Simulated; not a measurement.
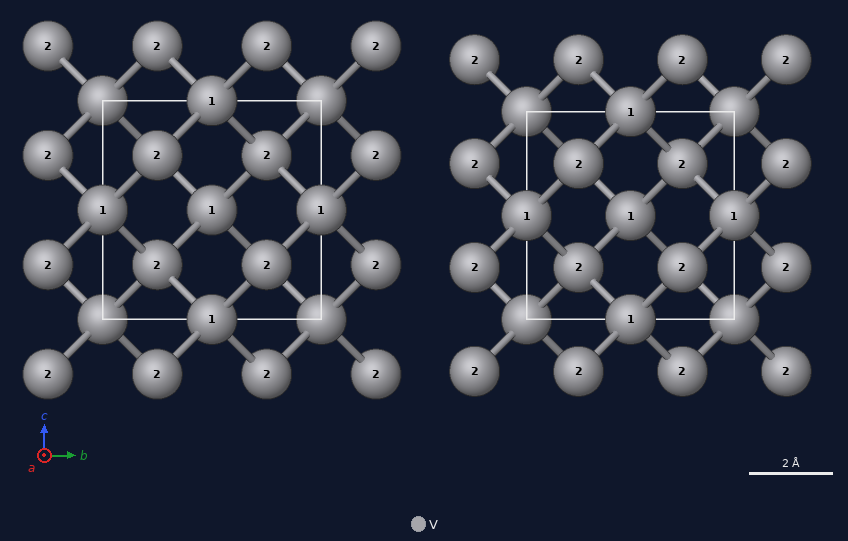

Two geometries of solid V (built on the diamond_227 type) (coarse preliminary run), drawn at one scale. One is the start of a relaxation, the other its converged end. The picture is a ball-and-stick view of the conventional cell (4 times the calculation's cell), seen along the a axis. Lengths and directions refer to the drawn axes.

Computed with DFT PBE, scalar-relativistic, plane waves, PAW. Set-up: plane-wave cutoff 420 eV; k-point mesh 6 × 6 × 6; occupations gaussian; smearing width 0.1 eV; collinear spin; cell and atoms relaxed; force threshold 0.04 eV/Å; at most 70 steps.

Which geometry has the lower energy?

Answer. The left one is the relaxed one. Case: diamond type (Fd-3m, No. 227). Over 3 accepted moves (4 points after the start) the energy falls by 110 meV per atom. All forces vanish by symmetry, so only the cell relaxes. The pressure goes from 15.16 to 0.13 GPa. At 1 point the geometry stayed and the basis and grid were re-selected for the new cell (energy shift of 1.5 meV per atom at most each time). No atom moves by more than 0.005 Å relative to the cell. Cell: a = b = c 5.024 → 5.289 Å (+5.3 %). Volume +16.7 %. Among the contacts that change: V1–V2 2.175 → 2.290 Å. The space group stays Fd-3m (No. 227). The program noted that the starting moments weren't kept. The run may lie on a higher electronic state than the lowest, so the end point isn't shown to be the ground-state structure.

Run time: the PBE cell relaxation behind this (2 atoms in its input) needed 14 s of wall time on one thread (processor not recorded). The program was a development build.
